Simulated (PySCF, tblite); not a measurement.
# C4H6FGaO2: infrared bands, NMR shifts, spin-spin couplings and electronic excitations in gas and solvents, part 2 of 3

tblite 0.8.0 and PySCF 2.14.0. Atoms count from 0. The steps go on from the part before.

## Step 6: Indirect couplings: B3LYP/pcSseg-1+pcJ-1

The job: settings as JSON, then the geometry in Å.

```
{"job": {"kind": "j", "xc": "B3LYP", "basis": "pcJ-1"}, "charge": 0, "multiplicity": 1}
F      1.545380     1.811553     0.095180
C      2.295173     0.665385    -0.122730
Ga     1.069864    -0.891475    -0.225109
O     -0.355088    -0.342741    -1.450661
C     -1.502468     0.052555    -1.098120
C     -2.009025     0.113071     0.203054
C     -1.274361    -0.282752     1.323597
O     -0.092657    -0.731711     1.338975
H      3.022267     0.557910     0.701829
H      2.877224     0.795731    -1.052194
H      1.371361    -2.405538    -0.462709
H     -2.165538     0.374144    -1.922133
H     -3.025037     0.479045     0.349126
H     -1.765182    -0.210695     2.311343
```

With the program's defaults for keys left out, this is: B3LYP/pcJ-1 Ga:pcSseg-1 indirect spin-spin coupling, non-relativistic, gas phase.

What it wrote:

```text
coarse grid: 58632 points
cycle   1  E = -2330.8116790639  dE =  5.604e-01  |g| = 1.459e+00  |ddm| = 3.417e+00
cycle   2  E = -2330.1542024763  dE =  6.575e-01  |g| = 2.429e+00  |ddm| = 2.315e+00
cycle   3  E = -2331.0313966796  dE = -8.772e-01  |g| = 4.720e-01  |ddm| = 1.838e+00
cycle   4  E = -2331.0711098933  dE = -3.971e-02  |g| = 1.124e-01  |ddm| = 3.851e-01
cycle   5  E = -2331.0727768038  dE = -1.667e-03  |g| = 2.212e-02  |ddm| = 7.244e-02
cycle   6  E = -2331.0728400292  dE = -6.323e-05  |g| = 1.029e-02  |ddm| = 1.649e-02
cycle   7  E = -2331.0728538509  dE = -1.382e-05  |g| = 1.329e-03  |ddm| = 5.288e-03
cycle   8  E = -2331.0728541531  dE = -3.022e-07  |g| = 5.301e-04  |ddm| = 1.342e-03
final grid: 124376 points
cycle   9  E = -2331.0728247691  dE = -1.402e-08  |g| = 8.446e-04  |ddm| = 2.238e-03
cycle  10  E = -2331.0728243676  dE =  4.015e-07  |g| = 1.658e-03  |ddm| = 1.695e-03
cycle  11  E = -2331.0728249072  dE = -5.396e-07  |g| = 2.364e-04  |ddm| = 1.213e-03
cycle  12  E = -2331.0728249187  dE = -1.150e-08  |g| = 3.596e-05  |ddm| = 1.841e-04
cycle  13  E = -2331.0728249189  dE = -2.074e-10  |g| = 9.002e-06  |ddm| = 2.674e-05
converged SCF energy = -2331.0728249189

Indirect spin-spin couplings (Hz)
  i      j    bonds     total        FC       PSO       DSO        SD
  0 F    1 C    1   -244.900  -309.452    39.689     0.979    23.883
  0 F    3 O    3      0.912     0.906     0.096    -0.082    -0.008
  0 F    4 C    4      0.180     0.192    -0.107     0.071     0.023
  0 F    6 C    4      0.173     0.190    -0.107     0.070     0.021
  0 F    7 O    3      0.948     0.925     0.094    -0.079     0.008
  0 F    8 H    2     56.753    43.837    15.829    -0.588    -2.325
  0 F    9 H    2     56.782    43.877    15.823    -0.595    -2.323
  0 F   10 H    3     19.071    21.749     0.723    -3.339    -0.062
  0 F   12 H    6     -0.170    -0.011     0.188    -0.401     0.053
  1 C    3 O    2     -3.164    -3.209     0.037     0.007         -
  1 C    4 C    3     -0.069    -0.023     0.016    -0.061         -
  1 C    5 C    4      0.177     0.211     0.019    -0.053         -
  1 C    6 C    3     -0.069    -0.024     0.015    -0.061         -
  1 C    7 O    2     -3.172    -3.219     0.039     0.007         -
  1 C    8 H    1    148.388   147.180    -0.095     1.302         -
  1 C    9 H    1    148.909   147.708    -0.099     1.300         -
  1 C   10 H    2     44.697    45.569     0.032    -0.904         -
  1 C   12 H    5     -0.195    -0.121     0.222    -0.297         -
  3 O    4 C    1     29.384    15.108    14.434    -0.157         -
  3 O    5 C    2      4.723     1.616     3.107     0.000         -
  3 O    6 C    3     -2.693    -1.711    -0.969    -0.013         -
  3 O    8 H    3     -3.259    -3.460    -0.089     0.290         -
  3 O    9 H    3      0.598     0.576     0.030    -0.008         -
  3 O   10 H    2    -12.354   -12.674     0.115     0.205         -
  3 O   11 H    2    -15.031   -16.723     1.577     0.115         -
  3 O   12 H    3     -2.052    -2.944     0.651     0.241         -
  3 O   13 H    4      0.263     0.385    -0.333     0.210         -
  4 C    5 C    1     66.291    72.511    -6.523     0.302         -
  4 C    6 C    2     -0.745    -1.918     1.131     0.042         -
  4 C    7 O    3     -2.690    -1.712    -0.964    -0.013         -
  4 C    8 H    4      0.181     0.359     0.239    -0.418         -
  4 C   10 H    3      0.165     0.513     0.164    -0.512         -
  4 C   11 H    1    182.652   182.346    -0.816     1.123         -
  4 C   12 H    2      6.011     7.164    -1.022    -0.131         -
  4 C   13 H    3      7.553     7.377     0.557    -0.382         -
  5 C    6 C    1     66.399    72.635    -6.539     0.302         -
  5 C    7 O    2      4.721     1.610     3.111    -0.000         -
  5 C   10 H    4     -0.186     0.150     0.080    -0.416         -
  5 C   11 H    2     14.939    15.747    -0.625    -0.183         -
  5 C   12 H    1    174.736   172.950     0.808     0.978         -
  5 C   13 H    2     14.922    15.732    -0.626    -0.184         -
  6 C    7 O    1     29.365    15.129    14.394    -0.158         -
  6 C    9 H    4      0.180     0.358     0.241    -0.419         -
  6 C   10 H    3      0.186     0.534     0.165    -0.513         -
  6 C   11 H    3      7.541     7.365     0.558    -0.382         -
  6 C   12 H    2      6.036     7.191    -1.022    -0.133         -
  6 C   13 H    1    182.706   182.398    -0.815     1.123         -
  7 O    8 H    3      0.578     0.560     0.033    -0.015         -
  7 O    9 H    3     -3.319    -3.520    -0.089     0.290         -
  7 O   10 H    2    -12.481   -12.802     0.117     0.204         -
  7 O   11 H    4      0.262     0.383    -0.331     0.210         -
  7 O   12 H    3     -2.060    -2.951     0.650     0.241         -
  7 O   13 H    2    -15.038   -16.723     1.571     0.113         -
  8 H    9 H    2    -13.505   -14.379     2.078    -1.204         -
  8 H   10 H    3     -3.299    -1.916     0.460    -1.844         -
  8 H   12 H    6     -0.287    -0.003     0.930    -1.213         -
  8 H   13 H    5     -0.232    -0.046     0.639    -0.825         -
  9 H   10 H    3     -3.303    -1.935     0.455    -1.822         -
  9 H   11 H    5     -0.240    -0.048     0.652    -0.844         -
  9 H   12 H    6     -0.290    -0.004     0.935    -1.221         -
 10 H   12 H    5     -0.689    -0.034     1.012    -1.666         -
 11 H   12 H    3      4.749     4.782    -0.066     0.033         -
 11 H   13 H    4      3.437     3.405     1.635    -1.603         -
 12 H   13 H    3      4.755     4.789    -0.062     0.028         -
```

Wall time 3.6 min (1 thread of Intel Xeon at 2.50GHz, shared host); peak memory 1.2 GiB.

A choice of the couplings up to four bonds, sorted by the number of bonds; isotopes 13C, 19F, 1H, 17O:

```tsv
pair	bonds	J (Hz)	Fermi contact (Hz)	dihedral (°)
F0–C1	1	-244.9	-309.5	–
C6–H13	1	182.7	182.4	–
C4–H11	1	182.7	182.3	–
C5–H12	1	174.7	172.9	–
C1–H9	1	148.9	147.7	–
C1–H8	1	148.4	147.2	–
C5–C6	1	66.4	72.6	–
C4–C5	1	66.3	72.5	–
O3–C4	1	29.4	15.1	–
F0–H9	2	56.8	43.9	–
F0–H8	2	56.8	43.8	–
C1–H10	2	44.7	45.6	–
O7–H13	2	-15.0	-16.7	–
O3–H11	2	-15.0	-16.7	–
C5–H11	2	14.9	15.7	–
C5–H13	2	14.9	15.7	–
H8–H9	2	-13.5	-14.4	–
O7–H10	2	-12.5	-12.8	–
F0–H10	3	19.1	21.7	180
C4–H13	3	7.6	7.4	-179
C6–H11	3	7.5	7.4	179
H12–H13	3	4.8	4.8	0
H11–H12	3	4.7	4.8	0
O7–H9	3	-3.3	-3.5	-169
H9–H10	3	-3.3	-1.9	59
H8–H10	3	-3.3	-1.9	-61
O3–H8	3	-3.3	-3.5	168
H11–H13	4	3.4	3.4	–
```

The spin-dipole term was solved for some atoms only; pairs without it lack that part.

The response was solved for the nuclei of C, F, H alone, so couplings that need other nuclei can be missing.

Quadrupole couplings from the field gradients of the same density:

```tsv
atom	isotope	eQq/h (MHz)	η
Ga2	69Ga	-95.0	0.71
O3	17O	7.491	0.80
O7	17O	7.484	0.80
```

Joined with the shifts from before (PBE0/pcSseg-1, unscaled), the couplings predict the line list below for 600 MHz. Couplings to quadrupolar nuclei are left out.

¹H NMR δ 8.12 (m, 1H), 8.12 (m, 1H), 5.27 (m, 1H), 4.81 (br, 1H), 4.62 (m, 1H), 4.62 (m, 1H).

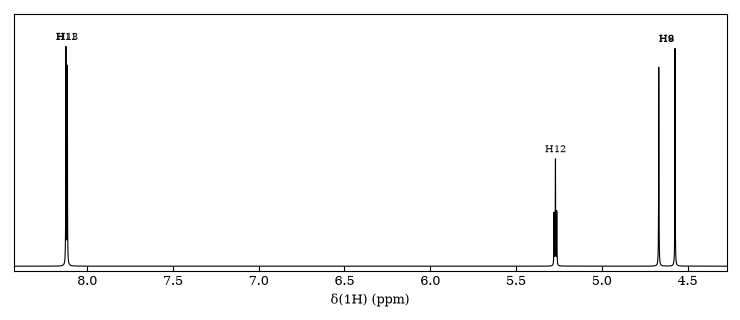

Simulated proton spectrum at 600 MHz, by exact diagonalisation of each spin system; lines 1.2 Hz wide, exchangeable protons uncoupled, protons on B, Al or Ga left out.

## Step 7: TDDFT and polarisability: PBE0/def2-SVPD

The job, as its differences from that of step 6:

```diff
@@ -1,2 +1,2 @@
-{"job": {"kind": "j", "xc": "B3LYP", "basis": "pcJ-1"}, "charge": 0, "multiplicity": 1}
+{"job": {"kind": "uv", "xc": "PBE0", "basis": "def2-SVPD", "ip": true, "dynamic": false}, "charge": 0, "multiplicity": 1}
 F      1.545380     1.811553     0.095180
```

Method: TDDFT PBE0/def2-SVPD, vertical, gas phase, core orbitals frozen in the response.

What it wrote:

```text
coarse grid: 58632 points
cycle   1  E = -2329.8100891543  dE =  5.786e-01  |g| = 1.015e+00  |ddm| = 6.098e+00
cycle   2  E = -2329.3836501318  dE =  4.264e-01  |g| = 1.823e+00  |ddm| = 3.694e+00
cycle   3  E = -2329.9764092245  dE = -5.928e-01  |g| = 2.491e-01  |ddm| = 2.601e+00
cycle   4  E = -2329.9885733639  dE = -1.216e-02  |g| = 6.729e-02  |ddm| = 5.050e-01
cycle   5  E = -2329.9893053636  dE = -7.320e-04  |g| = 1.525e-02  |ddm| = 1.069e-01
cycle   6  E = -2329.9893427842  dE = -3.742e-05  |g| = 6.318e-03  |ddm| = 2.800e-02
cycle   7  E = -2329.9893490445  dE = -6.260e-06  |g| = 7.250e-04  |ddm| = 6.634e-03
final grid: 124376 points
cycle   8  E = -2329.9893507515  dE = -1.131e-07  |g| = 7.483e-04  |ddm| = 1.201e-02
cycle   9  E = -2329.9893506881  dE =  6.336e-08  |g| = 9.573e-04  |ddm| = 2.092e-03
cycle  10  E = -2329.9893508523  dE = -1.642e-07  |g| = 1.798e-04  |ddm| = 1.105e-03
cycle  11  E = -2329.9893508589  dE = -6.573e-09  |g| = 3.975e-05  |ddm| = 2.602e-04
cycle  12  E = -2329.9893508592  dE = -3.156e-10  |g| = 8.529e-06  |ddm| = 6.091e-05
converged SCF energy = -2329.9893508592

Static polarisability (au): isotropic 81.938, principal 68.672 84.207 92.935

Singlet excitations
state   eV       nm        f      main configurations
  1   4.1005    302.4   0.03108   H->L 0.93
  2   4.4349    279.6   0.00110   H-2->L 0.99
  3   5.1470    240.9   0.12689   H-1->L 0.89
  4   5.6640    218.9   0.01368   H-3->L 0.84, H-5->L 0.10
  5   6.4579    192.0   0.01586   H->L+1 0.66, H-4->L 0.24
  6   6.4615    191.9   0.00414   H-4->L 0.75, H->L+1 0.21
  7   6.6160    187.4   0.00169   H->L+3 0.92
  8   6.7686    183.2   0.02214   H->L+2 0.78, H->L+1 0.08
  9   6.7903    182.6   0.00210   H-5->L 0.83, H-3->L 0.10
 10   7.0709    175.3   0.06675   H->L+4 0.65, H-1->L+1 0.23, H->L+2 0.09

Triplet excitations (Tamm-Dancoff, eV): 2.8821 4.0556 4.4857 5.3490
Vertical ionisation energy (delta-SCF) = 8.9468 eV
Vertical electron affinity (delta-SCF) = 0.3237 eV
```

Wall time 8.3 min (1 thread of Intel Xeon at 2.50GHz, shared host); peak memory 0.94 GiB.

The orbitals next to the gap, with their largest atomic shares:

```tsv
orbital	eV	atoms
HOMO−3	-9.36	Ga2 25 %, H10 24 %, O7 15 %
HOMO−2	-8.50	O3 30 %, O7 30 %, C4 8 %
HOMO−1	-8.04	C1 17 %, C5 17 %, F0 15 %
HOMO	-7.17	C5 19 %, C1 15 %, O7 11 %
LUMO	-2.18	C4 26 %, C6 26 %, O3 16 %
LUMO+1	0.43	Ga2 28 %, C5 12 %, C4 10 %
LUMO+2	0.62	Ga2 53 %, H8 9 %, H9 9 %
```

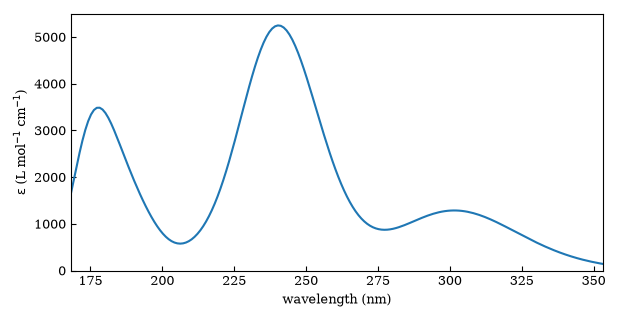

Absorption spectrum: each of the 10 states is a Gaussian band of 0.4 eV half-width at 1/e. Beyond the last state computed it falls off for lack of states.

Further results of this job:

```tsv
property	computed
dipole moment (D)	1.89
polarisability (Å³)	12.14
HOMO–LUMO gap (eV)	4.99
−ε(HOMO) (eV)	7.17
```

## Step 8: Nuclear shieldings: PBE0/pcSseg-1 in acetonitrile

The job, as its differences from that of step 7:

```diff
@@ -1,2 +1,2 @@
-{"job": {"kind": "uv", "xc": "PBE0", "basis": "def2-SVPD", "ip": true, "dynamic": false}, "charge": 0, "multiplicity": 1}
+{"job": {"kind": "nmr", "xc": "PBE0", "basis": "pcSseg-1", "solvent": "acetonitrile", "pop": true}, "charge": 0, "multiplicity": 1}
 F      1.545380     1.811553     0.095180
```

With the program's defaults for keys left out, this is: GIAO PBE0/pcSseg-1 NMR shielding, non-relativistic, IEF-PCM acetonitrile.

What it wrote:

```text
coarse grid: 58632 points
cycle   1  E = -2330.0679359330  dE =  5.767e-01  |g| = 1.321e+00  |ddm| = 3.554e+00
cycle   2  E = -2329.7091180259  dE =  3.588e-01  |g| = 1.956e+00  |ddm| = 1.813e+00
cycle   3  E = -2330.2624022461  dE = -5.533e-01  |g| = 3.068e-01  |ddm| = 1.348e+00
cycle   4  E = -2330.2788834703  dE = -1.648e-02  |g| = 8.521e-02  |ddm| = 2.503e-01
cycle   5  E = -2330.2798505351  dE = -9.671e-04  |g| = 9.856e-03  |ddm| = 5.368e-02
cycle   6  E = -2330.2798628637  dE = -1.233e-05  |g| = 5.340e-03  |ddm| = 8.768e-03
cycle   7  E = -2330.2798674904  dE = -4.627e-06  |g| = 8.393e-04  |ddm| = 3.139e-03
final grid: 124376 points
cycle   8  E = -2330.2798506177  dE = -3.271e-09  |g| = 1.074e-03  |ddm| = 1.961e-03
cycle   9  E = -2330.2798504658  dE =  1.519e-07  |g| = 1.484e-03  |ddm| = 1.335e-03
cycle  10  E = -2330.2798507957  dE = -3.299e-07  |g| = 8.574e-05  |ddm| = 7.580e-04
cycle  11  E = -2330.2798507972  dE = -1.493e-09  |g| = 2.237e-05  |ddm| = 7.150e-05
cycle  12  E = -2330.2798507973  dE = -8.822e-11  |g| = 7.595e-06  |ddm| = 1.961e-05
converged SCF energy = -2330.2798507973

GIAO shielding tensors (ppm)
atom      isotropic    diamagn.    paramagn.     s11        s22        s33       span
  0 F      493.225     476.544      16.682    434.459    490.616    554.600    120.141
  1 C      103.372     250.399    -147.027     50.030     81.027    179.060    129.029
  2 Ga    1511.907    2637.510   -1125.602   1289.471   1435.348   1810.903    521.432
  3 O       30.842     404.123    -373.280   -160.491   -100.324    353.342    513.832
  4 C       -8.044     246.135    -254.179   -106.810    -24.051    106.730    213.540
  5 C       77.466     261.364    -183.898    -37.616    121.464    148.550    186.167
  6 C       -7.938     246.143    -254.080   -106.718    -23.853    106.758    213.477
  7 O       31.706     404.133    -372.427   -158.840    -99.248    353.204    512.044
  8 H       26.377      28.144      -1.767     21.655     26.444     31.033      9.378
  9 H       26.375      28.111      -1.736     21.661     26.424     31.041      9.381
 10 H       26.716      28.129      -1.413     20.751     21.676     37.722     16.971
 11 H       22.970      27.441      -4.471     19.773     24.248     24.888      5.115
 12 H       25.544      30.383      -4.839     24.730     25.324     26.578      1.847
 13 H       22.977      27.457      -4.480     19.781     24.247     24.901      5.120
```

Run time: 88 s. Hardware: 1 thread of Intel Xeon at 2.50GHz, shared host; peak memory 1 GiB.

Key values: δ C4 193.5, C6 193.4, C5 108.0, C1 82.1, H11 8.27, H13 8.26 ppm.

## Step 9: Nuclear shieldings: PBE0/pcSseg-1 in cyclohexane

The job, as its differences from that of step 8:

```diff
@@ -1,2 +1,2 @@
-{"job": {"kind": "nmr", "xc": "PBE0", "basis": "pcSseg-1", "solvent": "acetonitrile", "pop": true}, "charge": 0, "multiplicity": 1}
+{"job": {"kind": "nmr", "xc": "PBE0", "basis": "pcSseg-1", "solvent": "cyclohexane", "pop": false}, "charge": 0, "multiplicity": 1}
 F      1.545380     1.811553     0.095180
```

Level: GIAO PBE0/pcSseg-1 NMR shielding, non-relativistic, IEF-PCM cyclohexane.

What it wrote:

```text
coarse grid: 58632 points
cycle   1  E = -2330.0561684570  dE =  5.881e-01  |g| = 1.328e+00  |ddm| = 3.554e+00
cycle   2  E = -2329.6510033866  dE =  4.052e-01  |g| = 2.020e+00  |ddm| = 1.921e+00
cycle   3  E = -2330.2518315482  dE = -6.008e-01  |g| = 3.430e-01  |ddm| = 1.466e+00
cycle   4  E = -2330.2728502242  dE = -2.102e-02  |g| = 8.886e-02  |ddm| = 2.892e-01
cycle   5  E = -2330.2739124260  dE = -1.062e-03  |g| = 1.218e-02  |ddm| = 5.777e-02
cycle   6  E = -2330.2739316522  dE = -1.923e-05  |g| = 6.397e-03  |ddm| = 1.010e-02
cycle   7  E = -2330.2739377753  dE = -6.123e-06  |g| = 8.727e-04  |ddm| = 3.490e-03
final grid: 124376 points
cycle   8  E = -2330.2739216115  dE = -9.362e-09  |g| = 1.058e-03  |ddm| = 1.985e-03
cycle   9  E = -2330.2739214666  dE =  1.449e-07  |g| = 1.442e-03  |ddm| = 1.461e-03
cycle  10  E = -2330.2739218013  dE = -3.347e-07  |g| = 1.332e-04  |ddm| = 8.191e-04
cycle  11  E = -2330.2739218046  dE = -3.347e-09  |g| = 3.590e-05  |ddm| = 1.114e-04
cycle  12  E = -2330.2739218049  dE = -2.374e-10  |g| = 7.218e-06  |ddm| = 2.931e-05
converged SCF energy = -2330.2739218049

GIAO shielding tensors (ppm)
atom      isotropic    diamagn.    paramagn.     s11        s22        s33       span
  0 F      489.624     476.007      13.618    430.518    486.472    551.883    121.365
  1 C      104.334     249.924    -145.589     52.248     82.476    178.279    126.031
  2 Ga    1505.980    2637.632   -1131.653   1279.958   1430.264   1807.717    527.760
  3 O       23.677     403.768    -380.091   -173.756   -107.188    351.975    525.730
  4 C       -6.603     245.853    -252.456   -105.612    -20.346    106.150    211.762
  5 C       77.699     261.805    -184.107    -36.916    122.746    147.267    184.183
  6 C       -6.492     245.863    -252.355   -105.514    -20.141    106.179    211.694
  7 O       24.688     403.782    -379.093   -171.838   -105.934    351.837    523.675
  8 H       26.542      28.228      -1.685     21.835     26.608     31.185      9.350
  9 H       26.539      28.194      -1.655     21.839     26.587     31.192      9.354
 10 H       26.563      27.907      -1.344     20.603     21.501     37.585     16.982
 11 H       23.076      27.661      -4.584     19.946     24.364     24.920      4.974
 12 H       25.824      30.618      -4.794     24.937     25.625     26.911      1.973
 13 H       23.084      27.677      -4.594     19.954     24.363     24.935      4.981
```

Wall time 80 s (1 thread of Intel Xeon at 2.50GHz, shared host); peak memory 0.98 GiB.

Key values: δ C4 191.4, C6 191.3, C5 107.1, C1 80.5, H11 8.18, H13 8.17 ppm.

[end of part 2 of 3]
